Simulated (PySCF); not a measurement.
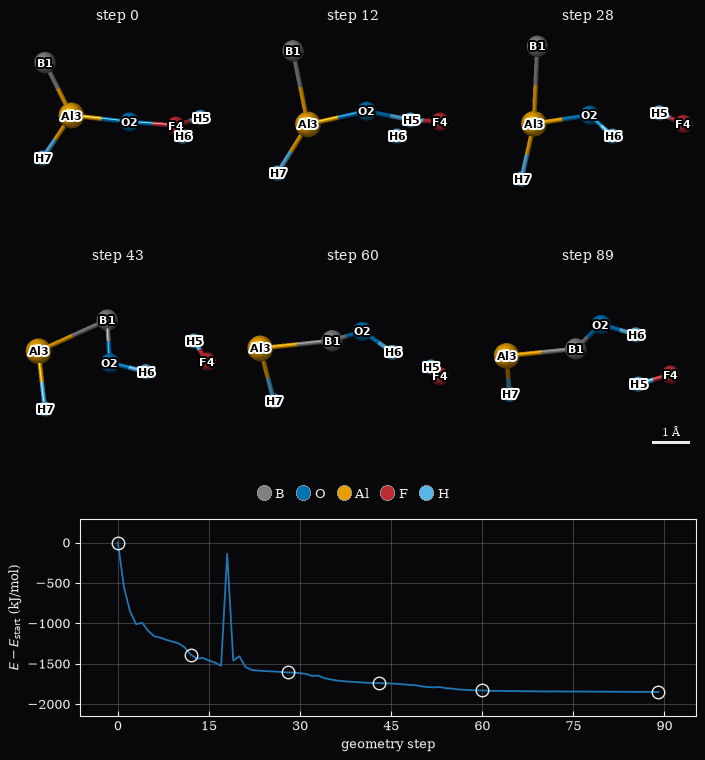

Frames of a relaxation of AlBH3OF, marked on the history of the run. The picture is a ball-and-stick view, seen at a tilt.

It is one of the separated reactants of a reaction.

Level of theory: RKS PBE-D4/def2-SVP, density fitting (PySCF 2.14.0). 

Question: Describe the path.

Answer: The relaxation stopped without meeting its thresholds, so the last structure isn't shown to be converged. After 89 geometry steps the energy has fallen by 1848.8 kJ/mol. B1 moves most after the best rigid fit: 2.15 Å. By element the largest moves are B 2.15 Å, O 1.56 Å, H 1.23 Å, Al 0.98 Å, F 0.82 Å. Some distances before and after: O2–Al3 1.672 → 3.296 Å, B1–O2 2.839 → 1.312 Å, O2–F4 1.336 → 2.626 Å, O2–H6 1.951 → 0.997 Å. New bonds form, among them: B1–O2 (2.84 → 1.31 Å), O2–H6 (1.95 → 1.00 Å). Bonds break, among them: F4–H6 (0.91 → 1.83 Å), O2–Al3 (1.67 → 3.30 Å), O2–F4 (1.34 → 2.63 Å). Bond angles that change, for instance: B1–Al3–H7 120.6° → 110.8°. The run took 14 min on 2 threads of Arm Neoverse V1, with other jobs on the host. From step 0 to 12: F4 moves most (0.82 Å), energy −1387.1 kJ/mol. From step 12 to 28: H6 moves most (0.61 Å), energy −220.0 kJ/mol. From step 28 to 43: B1 moves most (1.39 Å), energy −131.8 kJ/mol. From step 43 to 60: H7 moves most (0.92 Å), energy −91.0 kJ/mol. From step 60 to 89: H5 moves most (0.86 Å), energy −19.0 kJ/mol.

```json
{"step": "0", "E − E(0), kJ/mol": "0.00"}
{"step": "1", "E − E(0), kJ/mol": "-551.23"}
{"step": "2", "E − E(0), kJ/mol": "-849.85"}
{"step": "3", "E − E(0), kJ/mol": "-1009.23"}
{"step": "4", "E − E(0), kJ/mol": "-992.15"}
{"step": "5", "E − E(0), kJ/mol": "-1092.71"}
{"step": "6", "E − E(0), kJ/mol": "-1160.34"}
{"step": "7", "E − E(0), kJ/mol": "-1176.15"}
{"step": "8", "E − E(0), kJ/mol": "-1204.72"}
{"step": "9", "E − E(0), kJ/mol": "-1224.67"}
{"step": "10", "E − E(0), kJ/mol": "-1247.22"}
{"step": "14", "E − E(0), kJ/mol": "-1426.66"}
{"step": "18", "E − E(0), kJ/mol": "-135.95"}
{"step": "22", "E − E(0), kJ/mol": "-1575.93"}
{"step": "27", "E − E(0), kJ/mol": "-1604.43"}
{"step": "31", "E − E(0), kJ/mol": "-1625.97"}
{"step": "35", "E − E(0), kJ/mol": "-1693.71"}
{"step": "39", "E − E(0), kJ/mol": "-1725.84"}
{"step": "43", "E − E(0), kJ/mol": "-1738.84"}
{"step": "47", "E − E(0), kJ/mol": "-1754.37"}
{"step": "52", "E − E(0), kJ/mol": "-1792.20"}
{"step": "56", "E − E(0), kJ/mol": "-1817.87"}
{"step": "60", "E − E(0), kJ/mol": "-1829.80"}
{"step": "64", "E − E(0), kJ/mol": "-1838.01"}
{"step": "68", "E − E(0), kJ/mol": "-1840.39"}
{"step": "72", "E − E(0), kJ/mol": "-1841.76"}
{"step": "77", "E − E(0), kJ/mol": "-1843.97"}
{"step": "81", "E − E(0), kJ/mol": "-1845.84"}
{"step": "85", "E − E(0), kJ/mol": "-1847.79"}
{"step": "89", "E − E(0), kJ/mol": "-1848.80"}
```
